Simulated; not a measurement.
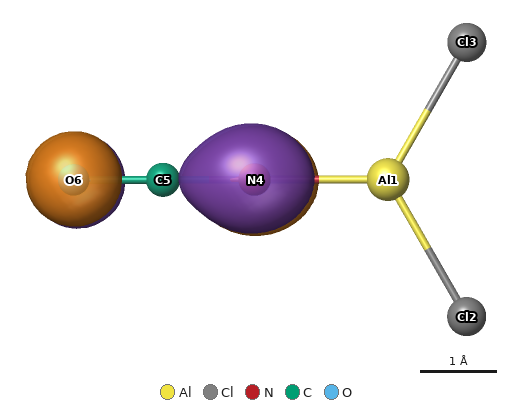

The picture shows: CAlCl2NO. The HOMO−1 at ±0.2 Å⁻³ᐟ² (orange and purple are the two phases), seen across its widest extent.

Geometry: PBE-D4/def2-SVP.

The calculation used RKS PBE0-D4/def2-TZVP.

Input

```
crystal:
  periodic: [false, false, false]
  atoms:
    - {symbol: Al, position_ang: [0.569226, 0.983524, -0.000862]}
    - {symbol: Cl, position_ang: [2.659700, 0.975550, 0.036168]}
    - {symbol: Cl, position_ang: [-0.477140, 2.793263, -0.038752]}
    - {symbol: N, position_ang: [-0.315336, -0.543019, 0.000018]}
    - {symbol: C, position_ang: [-0.922976, -1.594089, 0.001202]}
    - {symbol: O, position_ang: [-1.513464, -2.615239, 0.002215]}
basis:
  gaussian: {orbitals: def2-TZVP, initial_orbitals: start.molden}
hamiltonian: {xc: pbe0, dispersion: d4}
scf: {omitted_lower_state_checks: [starts]}
output: {orbitals: {seedname: orbitals}}
```

Run with:

```sh
dft run in.yaml --threads 4 --pin off --events-out ev --progress --plain --max-ram 4787MiB
```

### What is the character of this orbital?

By Hirshfeld shares it lies mainly on N4 (about 45 %), O6 (about 30 %) and C5 (about 10 %); it changes sign across the molecular plane (π type); π-antibonding (a node) across C5–O6. Its energy is −9.26 eV.

Cost: the PBE0-D4/def2-TZVP single point behind this (6 atoms in its input) took 5.5 s of wall time on 4 threads of Intel Xeon at 2.5 GHz. The host was shared, so the time is rough. The program was a development build.
